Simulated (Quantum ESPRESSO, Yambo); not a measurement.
Related calculations, starting from MoSeS (2H monolayer (Janus)).

The cell holds 3 atoms: 1 Mo, 1 S and 1 Se. Cell: a = 3.252 Å, b = 3.252 Å, c = 16.000 Å, α = 90.0°, β = 90.0°, γ = 120.0°. Vacuum lies along c.

```
Mo S Se
1.0
     3.25209    0.00000    0.00000
    -1.62605    2.81640    0.00000
     0.00000    0.00000   16.00000
Mo S Se
1 1 1
Cartesian
  0.0000 1.8776 8.0591
  1.6260 0.9388 9.5870
  1.6260 0.9388 6.3539
```

The structure was relaxed with PBE. The runs that relaxed it are not among those shown.

Binding of the lowest exciton below the direct gap on several meshes. Program: Yambo 5.3.0.

| run | 100 / in-plane k points | binding (eV) |
| --- | --- | --- |
| 15×15×1 | 0.4444 | 0.530 |
| 12×12×1 | 0.6944 | 0.578 |
| 6×6×1 | 2.778 | 0.726 |

Question: Fit the values against 100 / in-plane k points by a straight line and predict the withheld run, 9×9×1 (100 / in-plane k points = 1.235). How good is the prediction?

Least squares: the means are x = 1.306 and y = 0.612 eV; Σ(x − x̄)(y − ȳ) = 0.2592 and Σ(x − x̄)² = 3.282, so the slope is 0.07897.

binding: 0.509 +0.0790 x eV, with an r.m.s. residual of 0.011 eV. It predicts 0.606 eV; the run gave 0.650 eV, a miss of +0.044 eV, 22 % of the range of the series. The form is too simple for this series.

With all rows in place the slope between neighbours lies between +0.04948 and +0.1909, so the series is no line and its intercept is not to be trusted; the two rows nearest to it give 0.446 eV.

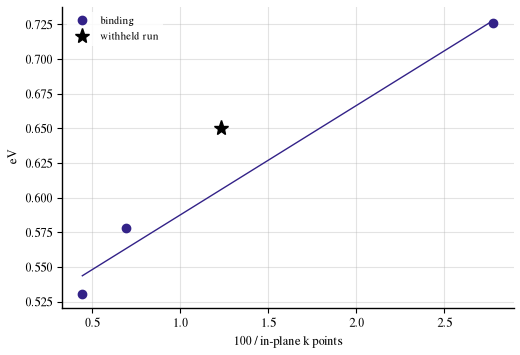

The fit and the withheld run.

Limits: not at the basis limit; no spin-orbit coupling.

Wall times in the study that this comes from, which may hold more runs than are used here (PBE, MoSeS, 3 atoms, cutoff 104 Ry), on shared hosts:

| program | run | k-mesh | bands | hardware | wall time |
| --- | --- | --- | --- | --- | --- |
| Quantum ESPRESSO's pw.x | SCF | 12×12×1 | – | 8 MPI ranks of Arm Neoverse V2 | 31 s |
| Quantum ESPRESSO's pw.x | states at fixed density | 9×9×1 | 39 | 8 MPI ranks of Arm Neoverse V2 | 6.4 s |
| Quantum ESPRESSO's pw.x | states at fixed density | 12×12×1 | 39 | 8 MPI ranks of Arm Neoverse V2 | 9.6 s |
| Quantum ESPRESSO's pw.x | states at fixed density | 15×15×1 | 39 | 8 MPI ranks of Arm Neoverse V2 | 14 s |

Each time is that of one step. Some steps read the files of earlier runs, which need not all be listed here.

[Paths, hosts, dates, memory and timing lines, banners, echoed tables and standing remarks are left out of the program output.]

[Logs are printed without paths, hosts, clocks, repeated set-up lines and the standing remarks that a program may print on its own settings, such as how far it seeks lower states.]

[Runs of the session that timed out or met a known fault of the program may be left out.]

[Hosts, paths, dates, database ids (printed as entryN), source tags and the programs' standing remarks are cut or masked in the printed files.]

[This study's Quantum ESPRESSO runs used version 7.5.]
